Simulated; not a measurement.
```sh
dft run in.yaml --threads 4 --pin off --events-out ev --progress --plain --max-ram 9574MiB
```

```yaml
crystal:
  periodic: [false, false, false]
  atoms:
    - {symbol: H, position_ang: [-0.526260, -1.684761, -4.419915]}
    - {symbol: H, position_ang: [-0.483618, -1.400762, -3.729664]}
    - {symbol: C, position_ang: [0.259324, 0.393382, 2.506836]}
    - {symbol: C, position_ang: [0.258354, 1.012593, 1.330739]}
    - {symbol: C, position_ang: [-0.007187, 0.336704, 0.106580]}
    - {symbol: N, position_ang: [-0.218020, -0.190334, -0.895454]}
    - {symbol: H, position_ang: [0.055016, -0.666986, 2.589741]}
    - {symbol: H, position_ang: [0.466422, 0.941385, 3.417315]}
    - {symbol: H, position_ang: [0.462977, 2.074907, 1.249295]}
basis:
  gaussian: {orbitals: "def2-TZVPPD.json"}
hamiltonian: {xc: pbe0, dispersion: d4}
output: {orbitals: {seedname: orbitals}}
```

Geometry: a pair of rigid molecules at a changed separation.

Work out the structure from the coordinates.

It has 9 atoms: 3 carbon, 5 hydrogen and 1 nitrogen (C₃H₅N). Its SMILES string is `C=CC#N.[H][H]`. Judged by distances it falls into 2 fragments: H2, C3H3N. It has no ring. Among its groups: nitrile, alkene. Coordination: 2 C trigonal planar; 1 C linear.

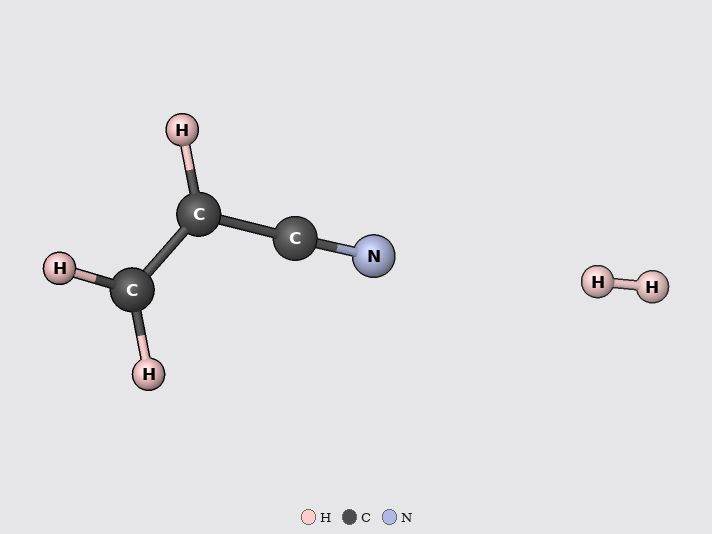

Timing: the PBE0-D4/def2-TZVPPD run behind this (9 atoms in its input) took 0.95 s (wall time) on 4 threads of Intel Xeon 6975P-C. The host was shared with other jobs. The program was a development build.
